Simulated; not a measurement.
Run report: CF2, geometry relaxation

System: CF2, SMILES F[C]F.
Method: RKS wB97X-V/def2-SVPD.

Figures and captions count atoms from 1; the log counts them from 0 in places.

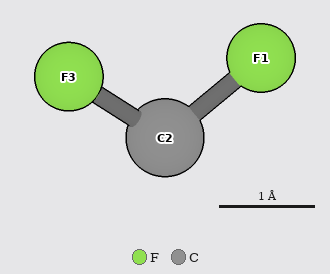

Figure 1. The input geometry (ball-and-stick view, seen at a tilt; atoms are numbered from 1 in the order of the input). Bond lengths as drawn: C–F 1.32 Å.

**Key numbers**

| quantity | value |
| --- | --- |
| outcome | converged |
| total energy | −6461.4508 eV |
| mean-field energy | −6461.4508 eV |
| largest force (length of the vector) at the end | 0.002 eV/Å |
| hardware | 1 thread of Arm Neoverse V2, 112 GiB of memory available, shared host |
| wall time | 13 s |
| peak memory | 0.13 GiB |

**The input**
```yaml
crystal:
  periodic: [false, false, false]
  atoms:
    - { symbol: F, position_ang: [0.320424, 0.986717, 0.28556] }
    - { symbol: C, position_ang: [0.389501, -0.32449, 0.178435] }
    - { symbol: F, position_ang: [-0.709925, -0.662226, -0.463995] }
basis:
  gaussian: { orbitals: def2-SVPD }
hamiltonian:
  xc: { name: wB97X-V }
output:
  forces: true
relax:
  f_tol: 0.003
  max_steps: 120
```

Launched with:
```bash
dft run input.yaml --threads 1 --pin off --max-ram 2560MiB --backend cpu --events-out ev --progress --plain --runs-dir out
```

**What the program printed**
```
The last accepted step is kept in [file] (removed where the run ends without a failure and the disk answers)
Engine: dft, aarch64-unknown-linux-gnu
Functional definition: wB97X-V
  parameter omega = 0.3/bohr
  parameter cx = 0.167
  parameter cx1 = 0.603
  parameter cx2 = 1.194
  parameter css0 = 0.556
  parameter css1 = -0.257
  parameter cos0 = 1.219
  parameter cos1 = -1.850
  parameter b = 6.0
  parameter c = 0.01
  exchange = spin_sum(e_x_unif_sr(omega)*poly(b97_u_x, 1 - cx, cx1, cx2)) + cx*exact_x_sr(omega) + exact_x_lr(omega)
  correlation = spin_sum(e_c_pw_same_spin*poly(b97_u_same, css0, css1))
      + integral(e_c_pw_opposite_spin*poly(b97_u_opposite, cos0, cos1)) + vv10(b, c)
539 factors; their error is unknown
190 factors; integrals over basis functions are off by at most 3.2e-6 eV
mean field evaluation 1: about -6459.9516 eV, gradient 3.0e1 eV
mean field evaluation 2: about -6459.7986 eV, gradient 3.4e1 eV
mean field evaluation 4: about -6461.4302 eV, gradient 4.7e-1 eV
mean field evaluation 8: about -6461.4383 eV, gradient 1.1e-1 eV
mean field evaluation 16: about -6461.4384 eV, gradient 2.2e-5 eV
mean field -6461.43836233 eV, -237.4534800954 hartree, gradient 2.2e-5 eV, S^2 0.000000; 0 other end points of the search recorded, 0 dependent functions left out
the calculation of the forces begins
reference -6461.43836055 eV, -237.4534800299 hartree; 12, 12 occupied and 54, 54 virtual orbitals, 539 factors
relax step   1: F+E_penalty+E_count = -6461.43836233 eV  Δ(F+E_penalty+E_count) = +0.000e0 eV  max|allowed force component| = 7.629e-1 eV/Å  Δτ_max = 0.0000 Å  (28 SCF iters, accepted)
these checks for a lower state are left out or cut short: starts, cluster_reference, orbital_swaps, neighbouring_geometries, increment
539 factors; their error is unknown
190 factors; integrals over basis functions are off by at most 3.2e-6 eV
mean field -6461.44840306 eV, -237.4538490854 hartree, gradient 1.0e-5 eV, S^2 0.000000; 0 other end points of the search recorded, 0 dependent functions left out
the calculation of the forces begins
reference -6461.44840128 eV, -237.4538490201 hartree; 12, 12 occupied and 54, 54 virtual orbitals, 539 factors
relax step   2: F+E_penalty+E_count = -6461.44840306 eV  Δ(F+E_penalty+E_count) = -1.004e-2 eV  max|allowed force component| = 3.306e-1 eV/Å  Δτ_max = 0.0086 Å  (31 SCF iters, accepted)
these checks for a lower state are left out or cut short: starts, cluster_reference, orbital_swaps, neighbouring_geometries, increment
539 factors; their error is unknown
190 factors; integrals over basis functions are off by at most 3.2e-6 eV
mean field evaluation 32: about -6461.4508 eV, gradient 1.1e-5 eV
mean field -6461.45075690 eV, -237.4539355873 hartree, gradient 1.1e-5 eV, S^2 0.000000; 0 other end points of the search recorded, 0 dependent functions left out
the calculation of the forces begins
reference -6461.45075512 eV, -237.4539355221 hartree; 12, 12 occupied and 54, 54 virtual orbitals, 539 factors
relax step   3: F+E_penalty+E_count = -6461.45075690 eV  Δ(F+E_penalty+E_count) = -2.354e-3 eV  max|allowed force component| = 1.352e-2 eV/Å  Δτ_max = 0.0048 Å  (31 SCF iters, accepted)
these checks for a lower state are left out or cut short: starts, cluster_reference, orbital_swaps, neighbouring_geometries, increment
539 factors; their error is unknown
190 factors; integrals over basis functions are off by at most 3.2e-6 eV
mean field -6461.45076454 eV, -237.4539358682 hartree, gradient 4.7e-5 eV, S^2 0.000000; 0 other end points of the search recorded, 0 dependent functions left out
the calculation of the forces begins
reference -6461.45076276 eV, -237.4539358030 hartree; 12, 12 occupied and 54, 54 virtual orbitals, 539 factors
relax step   4: F+E_penalty+E_count = -6461.45076454 eV  Δ(F+E_penalty+E_count) = -7.644e-6 eV  max|allowed force component| = 1.693e-3 eV/Å  Δτ_max = 0.0004 Å  (21 SCF iters, accepted)
```

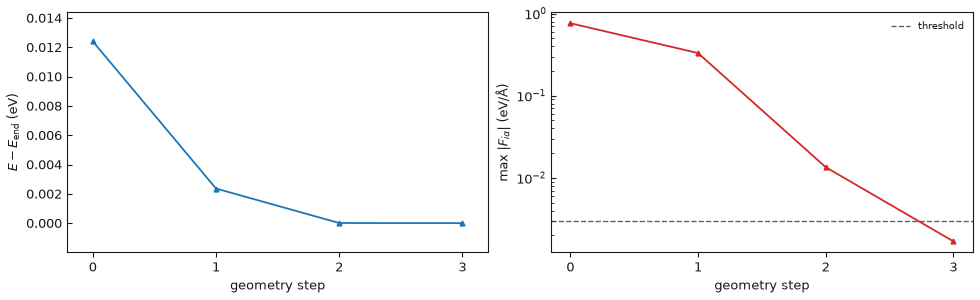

Figure 2. Progress of the relaxation, step by step (the first geometry is step 0 here and step 1 in the log). Over 3 geometry steps the energy falls by 0.012 eV. The largest force component goes from 0.76 to 0.0017 eV/Å. The largest moves after the best rigid fit, 0.013 Å, are those of F1 and F3. By element the largest moves are F 0.013 Å, C 0.007 Å. Among the contacts that change: C2–F3 1.317 → 1.301 Å. (Atoms are counted from 1 in the order of the input.)

```
539 factors; their error is unknown
190 factors; integrals over basis functions are off by at most 3.2e-6 eV
mean field -6461.45076454 eV, -237.4539358682 hartree, gradient 4.7e-5 eV, S^2 0.000000; 1 other end points of the search recorded, 0 dependent functions left out
the calculation of the forces begins
reference -6461.45076276 eV, -237.4539358030 hartree; 12, 12 occupied and 54, 54 virtual orbitals, 539 factors
Total energy: -6461.45076276 eV, -237.4539358030 hartree
Atom 0 at     0.316687     0.974874     0.282192 Å, force     0.001444     0.000351     0.000834 eV/Å
Atom 1 at     0.384683    -0.320476     0.176228 Å, force    -0.001612     0.001343    -0.000738 eV/Å
Atom 2 at    -0.701370    -0.654397    -0.458420 Å, force     0.000167    -0.001693    -0.000095 eV/Å
Dipole moment:    -0.094863     0.079030    -0.043458 e Å
```

**Trajectory as extended XYZ (Å, eV, eV/Å), 4 frames, from step=1 to step=4**
```
3
Properties=species:S:1:pos:R:3:forces:R:3 step=1 energy=-6461.43836
F     0.3204    0.9867    0.2856   -0.0440  -0.7629  -0.1087
C     0.3895   -0.3245    0.1784   -0.5692   0.4742  -0.2607
F    -0.7099   -0.6622   -0.4640    0.6132   0.2888   0.3694
3
Properties=species:S:1:pos:R:3:forces:R:3 step=2 energy=-6461.44840
F     0.3171    0.9793    0.2829    0.0190  -0.3306  -0.0262
C     0.3878   -0.3231    0.1776   -0.2967   0.2472  -0.1359
F    -0.7049   -0.6562   -0.4605    0.2777   0.0835   0.1621
3
Properties=species:S:1:pos:R:3:forces:R:3 step=3 energy=-6461.45076
F     0.3164    0.9746    0.2820    0.0089   0.0120   0.0062
C     0.3848   -0.3206    0.1763   -0.0019   0.0015  -0.0008
F    -0.7012   -0.6540   -0.4583   -0.0070  -0.0135  -0.0054
3
Properties=species:S:1:pos:R:3:forces:R:3 step=4 energy=-6461.45076
F     0.3167    0.9749    0.2822    0.0014   0.0004   0.0008
C     0.3847   -0.3205    0.1762   -0.0016   0.0013  -0.0007
F    -0.7014   -0.6544   -0.4584    0.0002  -0.0017  -0.0001
```
